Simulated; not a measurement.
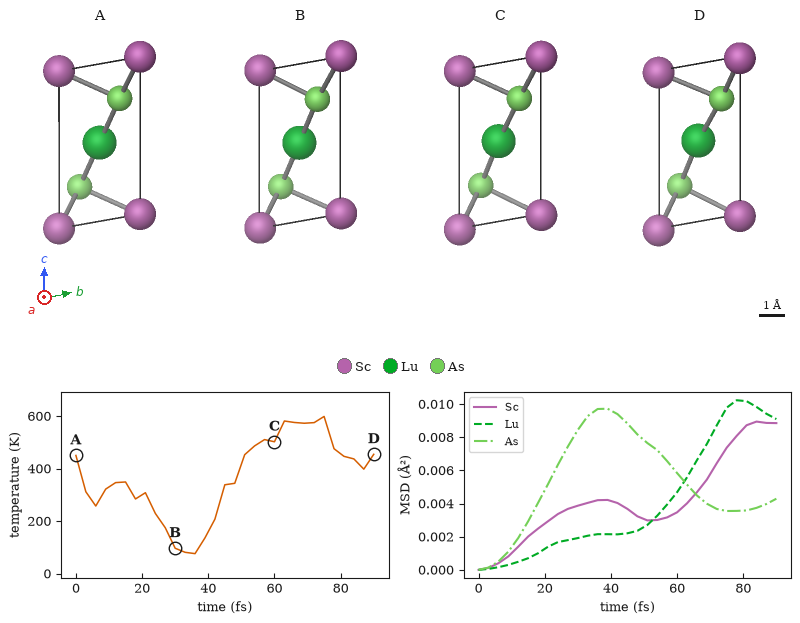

Molecular dynamics of a 4-atom cell of LuScAs₂, of which 90 fs are on record. Frames (A at 0 fs, B at 30 fs, C at 60 fs, D at 90 fs) and the history of the run. Style: ball-and-stick. Shown: the reduced simulation cell, along the a axis. Bonds to atoms that aren't drawn are left out. Lengths and directions refer to the drawn axes.

Method: DFT, r2SCAN, plane waves, PAW. Run with plane-wave cutoff 500 eV; k-point mesh 4 × 4 × 4; Fermi-Dirac smearing 0.052 eV; Langevin thermostat and barostat (NPT); set temperature 600 K; time step 3 fs.

Input file:
```yaml
crystal:
  lattice:
    - [1.9726542487, 1.1389124615, 6.4335176556]
    - [-1.9726542487, 1.1389124615, 6.4335176556]
    - [0.0, -2.277824923, 6.4335176556]
  atoms:
    - { symbol: Sc, position: [1.0, 0.0, 0.0] }
    - { symbol: Lu, position: [0.5, 0.5, 0.5] }
    - { symbol: As, position: [0.2528735518, 0.2528735518, 0.2528735518] }
    - { symbol: As, position: [0.7471264482, 0.7471264482, 0.7471264482] }
kpoints:
  mp_grid: { grid: [4, 4, 4] }
hamiltonian:
  xc: r2scan
scf:
  occupations: { method: fermi_dirac, width: 0.052 }
md:
  ensemble: npt_langevin
  temperature: 600
  timestep: 3.0
  n_steps: 40
  initial_velocities: maxwell_boltzmann
  seed: 9782
```

Run as
```bash
dft run input.yaml --threads 4 --pin off --max-ram 3686MiB --backend cpu --events-out ev --progress --plain --runs-dir out
```

Describe the run.

In the second half of the run the atoms are, in the root-mean-square, this far from where they began (common drift taken out): Lu 0.08 Å, Sc 0.08 Å, As 0.07 Å. The run lasts only 90 fs, too short to tell vibration from diffusion. The mean temperature in the second half is 484 K (standard deviation 80 K). The potential energy is still drifting at the end, so the run hasn't reached equilibrium. The potential energy in the second half lies on average 32.7 meV per atom above the first frame. The mean pressure there is −0.5 GPa. The volume ends +0.9 % from the start. The conserved quantity stays between −0.0037 and 0.13 meV per atom of its start. A straight-line fit has a slope that amounts to −0.028 meV per atom over 90 fs (under 0.1 % of the mean kinetic energy), and the ripple about it is 0.2 % of the kinetic energy's fluctuation. With a drift under 2 % and a ripple under 7 %, the integration is accurate. The run was cut off by its time limit after 30 steps.

The run took 7.6 min on 4 threads of Arm Neoverse N1, on a shared host, peak memory 0.73 GiB.
